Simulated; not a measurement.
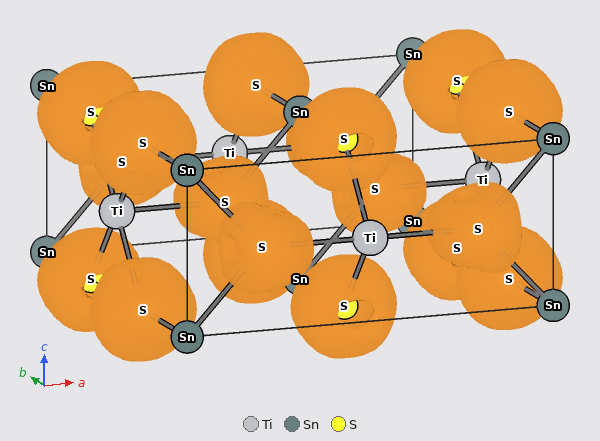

*TiSnS$_{4}$. Isosurface of the ELF at 0.8 (orange), seen slightly off an axis. Core shells and regions of very low density are left out. Sticks mark near contacts.*

Space group Cmmm; a cell that goes back to a database of computed crystals (as listed there, or changed since), not necessarily the ambient phase; a generated structure, not necessarily the stable one; computed without spin polarisation.

All numbers below come from DFT PBE, scalar-relativistic, plane waves, PAW.

```
Ti Sn S
1.0
     8.39700    0.00000    0.00000
     0.00000    8.52246    0.00000
     0.00000    0.00000    3.67619
Ti Sn S
2 2 8
Cartesian
  0.0000 4.2612 1.8381
  4.1985 0.0000 1.8381
  0.0000 0.0000 0.0000
  4.1985 4.2612 0.0000
  0.0000 2.6919 0.0000
  4.1985 6.9531 0.0000
  1.7147 0.0000 1.8381
  5.9132 4.2612 1.8381
  2.4838 4.2612 1.8381
  6.6823 0.0000 1.8381
  0.0000 5.8306 0.0000
  4.1985 1.5693 0.0000
```

### Describe the localisation domains.

The surface consists of eight regions wrapped around S (the valence shell of each), counted in one cell of 12 atoms. Any copies at cell faces, edges or corners count once.

Values along some short contacts:
Ti–S (2.42 Å): the ELF peaks at about 0.90 in the valence shell of S, 0.8 Å from its nucleus, and is about 0.50 at the midpoint. Sn–S (2.51 Å): the ELF peaks at about 0.85 in the valence shell of S, 0.8 Å from its nucleus, and is about 0.55 at the midpoint.

Run time: the PBE cell relaxation behind this (6 atoms in its input) took 75 s on one thread of Intel Xeon Platinum 8488C (Sapphire Rapids), with a peak memory of 0.6 GiB. Command: `dft run input.yaml --threads 1 --pin off --max-ram 2560MiB --backend cpu --events-out ev --progress --plain --runs-dir out`. The host was shared with other jobs. The program was a development build.
